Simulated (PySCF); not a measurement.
# C7H10Cl (doublet): what the fields show

```xyz
18

Cl   -1.7802    1.1476    2.3888
C    -1.7946    0.7027    0.6929
C    -1.8389   -0.7396    0.3267
C    -0.5572    0.0524    0.0871
C    -0.0953    0.3982   -1.2346
C     1.3830    0.3381   -1.3222
C     1.7778   -0.4941   -0.0953
C     0.6839   -0.1932    0.9334
H    -2.3479    1.4220    0.1051
H    -1.8235   -1.4626    1.1273
H    -2.4366   -1.0263   -0.5258
H    -0.7369    0.7061   -2.0373
H     1.8216    1.3443   -1.2557
H     1.7334   -0.0974   -2.2613
H     1.7567   -1.5538   -0.3543
H     2.7716   -0.2495    0.2751
H     0.5507   -1.0038    1.6477
H     0.9237    0.7151    1.4908
```

Geometry: GFN2-xTB.

All numbers below come from UKS B3LYP, pcH-1 on C Cl H, non-relativistic, mean-field spin-orbit, GIAO (PySCF 2.14.0, density-fitted response routines).

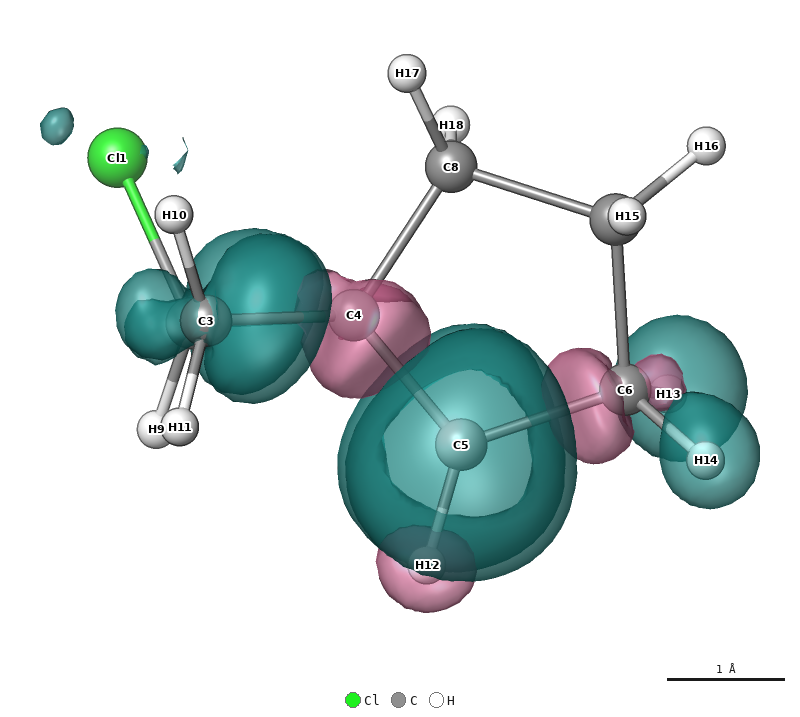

Figure 1. Isosurfaces of the spin density (α minus β) at +0.015 (teal) and −0.015 e/Å³ (pink), seen across its widest extent.

**Which atoms carry the spin?**

The unpaired spin (1 electron) lies mostly on C5 (about 0.6), in electrons by Hirshfeld's partition.

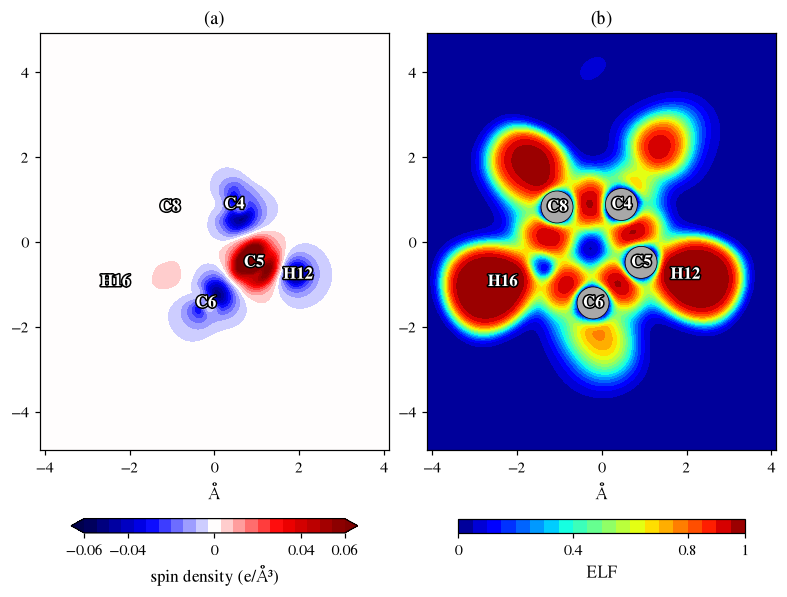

Figure 2. (a) spin density; (b) ELF on the plane of atoms C6, C5 and H12. Grey discs cover the atomic cores in the ELF map.

**What does the map show?**

Atoms in the plane: C and H. C–C (1.44 Å): the ELF peaks at about 0.95 between the atoms: localised, covalent bonding. C–H (1.07 Å): the ELF climbs to about 1 towards the hydrogen, as it does in any bond to H; a covalent bond by its length. C–C (1.48 Å): the ELF peaks at about 0.95 between the atoms (localised, covalent bonding). C–C (1.52 Å): the ELF peaks at about 0.95 between the atoms: a covalent bond.

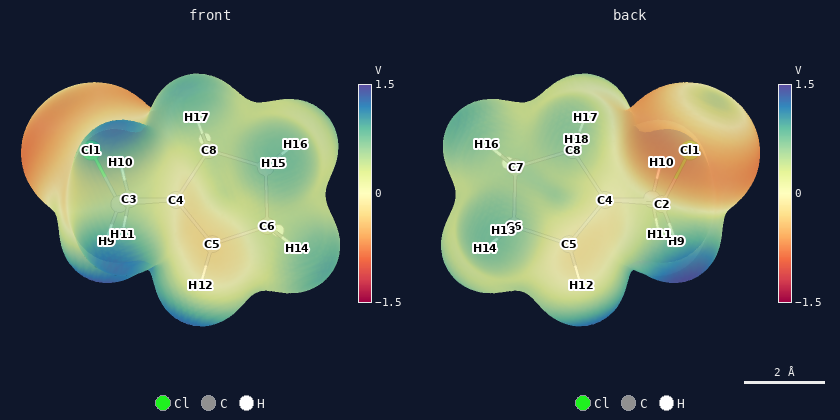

Figure 3. The molecular electrostatic potential painted on the density surface at 0.004 e/bohr³, seen from the front and from behind; red is negative and blue positive.

**Describe the electrostatic potential map.**

The most negative region (about −0.8 V, or −18 kcal/mol for a unit charge) lies over Cl1, the most positive (about +1.4 V, or +32 kcal/mol for a unit charge) over C2, C3 and H9. Cl1 shows a σ-hole: about +0.4 V, or +9 kcal/mol for a unit charge at the tip opposite its bond, against about −0.5 V, or −12 kcal/mol for a unit charge on its flanks.

Cost: the PySCF run behind this (18 atoms in its input) took 2.2 min of wall time on one thread of Arm Neoverse V1, with a peak memory of 1.1 GiB. The host was shared with other jobs, which can slow a run.
